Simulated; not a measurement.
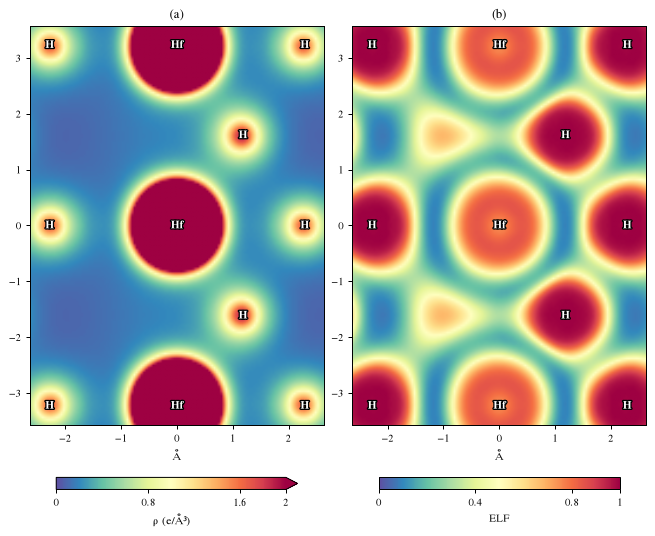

*Hf3H8. (a) valence electron density; (b) ELF on the (101̄) plane of the conventional cell.*

Space group P-43m; a structure generated by program, which may or may not match a known phase.

These are results of DFT PBE, scalar-relativistic, plane waves, PAW, not measurements.

In a PAW calculation such maps are meaningful between the atoms, not at the nuclei.

The calculation's input:

```
crystal:
  lattice:
    - [4.5657138868, 0.0, 0.0]
    - [0.0, 4.5657138868, 0.0]
    - [0.0, 0.0, 4.5657138868]
  atoms:
    - { symbol: Hf, position: [0.5, 0.0, 0.0] }
    - { symbol: Hf, position: [0.0, 0.5, 0.0] }
    - { symbol: Hf, position: [0.0, 0.0, 0.5] }
    - { symbol: H, position: [0.7401228628, 0.7401228628, 0.7401228628] }
    - { symbol: H, position: [0.2598771372, 0.2598771372, 0.7401228628] }
    - { symbol: H, position: [0.2598771372, 0.7401228628, 0.2598771372] }
    - { symbol: H, position: [0.7401228628, 0.2598771372, 0.2598771372] }
    - { symbol: H, position: [0.0, 0.5, 0.5] }
    - { symbol: H, position: [0.5, 0.0, 0.5] }
    - { symbol: H, position: [0.5, 0.5, 0.0] }
    - { symbol: H, position: [0.0, 0.0, 0.0] }
basis:
  ecutwfc: 420
kpoints:
  mp_grid: { grid: [8, 8, 8] }
hamiltonian:
  xc: pbe
scf:
  occupations: { method: gaussian, width: 0.1 }
output:
  forces: true
  stress: true
  eigenvalues: true
  write_density: true
  write_potential: true
  elf: true
  volumetric_format: npy
relax:
  adjacent_minimum: "off"
  f_tol: 0.01
  max_steps: 80
  cell: { stress_tol: 0.05 }
```

Launched as:

```sh
dft run input.yaml --threads 1 --pin off --max-ram 2560MiB --backend cpu --events-out ev --progress --plain --runs-dir out
```

Below, planes, directions and counts refer to the conventional cell (a = 4.57 Å, b = 4.57 Å, c = 4.57 Å, α = 90.00°, β = 90.00°, γ = 90.00°).

Q: What do the fields say about this system?

A:
- Atoms in the plane: Hf and H.
- Hf–H (2.00 Å): the density is about 0.76 e/Å³ at the midpoint; the ELF climbs to about 1 towards the hydrogen.
- Hf–H (2.28 Å): ρ is about 0.32 e/Å³ halfway; the ELF climbs to about 1 towards the hydrogen.
- Between the atoms the lowest density in this plane is 0.09 e/Å³.
- The features right at Hf lie inside the PAW spheres, where the map follows smoothed inner orbitals and isn't to be read closely.

Run time: the PBE cell relaxation behind this (11 atoms in its input) needed 93 s of wall time on one thread of Intel Xeon at 2.7 GHz, with a peak memory of 0.46 GiB. The host was shared, and the program was a development build.
